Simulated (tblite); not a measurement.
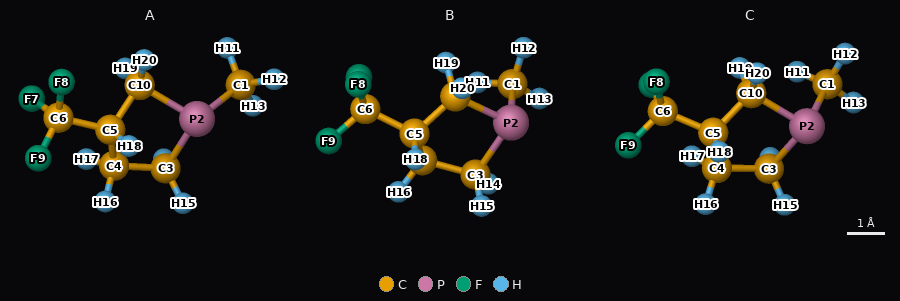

3 geometries from one relaxation of C6H10F3P, in shuffled order. Style: ball-and-stick. Shown at a tilt.

All numbers below come from GFN2-xTB geometry optimisation, gas phase in tblite. 

**Put them in the order of the run, from the start to the converged end.**

A, C, B. They are steps 0, 66, 136, at +1.208 eV, +0.133 eV relative to the last. The energy falls by 1.208 eV in 136 geometry steps. The largest moves after the best rigid fit, 1.79 Å, are those of H11 and H12. By element the largest moves are H 1.79 Å, F 1.06 Å, C 0.86 Å, P 0.43 Å. Near-neighbour distances that change, for instance: C6–F8 1.396 → 1.343 Å, C4–C5 1.489 → 1.530 Å, C1–H12 1.126 → 1.088 Å, C6–F7 1.379 → 1.343 Å. Bond angles that change, for instance: C1–P2–C3 115.2° → 98.6°, C1–P2–C10 114.2° → 98.2°, P2–C10–C5 95.3° → 107.7°. Groups turn about C1–P2 by about 50°, C3–C4 by about 45°, C5–C10 by about 25°.

The GFN2-xTB geometry optimisation behind this (20 atoms in its input) took 2.1 s of wall time on one thread of Intel Xeon Platinum 8259CL, with a peak memory of 0.18 GiB. The host was shared, so the time is rough.
